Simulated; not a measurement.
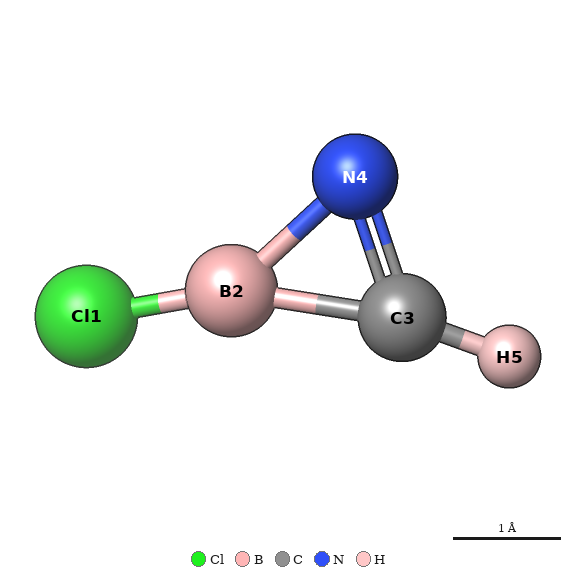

Source: calculation with the program.

Orthographic view. Atoms fade into the background with distance from the viewer. Geometry: atoms displaced at random (about 0.1 Å) from a stationary point of GFN2-xTB.

Write a Z-matrix (Å, degrees) in the order of the atom numbers, with these reference atoms: 2 to 1; 3 to 2, 1; 4 to 3, 2, 1; 5 to 3, 4, 2.

```
Cl 
B    1   1.435
C    2   1.636   1   160.1
N    3   1.397   2    64.2   1   168.2
H    3   1.069   4   128.6   2   166.4
```

Time and hardware: the CCSD(T)/def2-TZVPP run behind this (5 atoms in its input) needed 44 s of wall time on 4 threads (processor not recorded). The program was a development build.
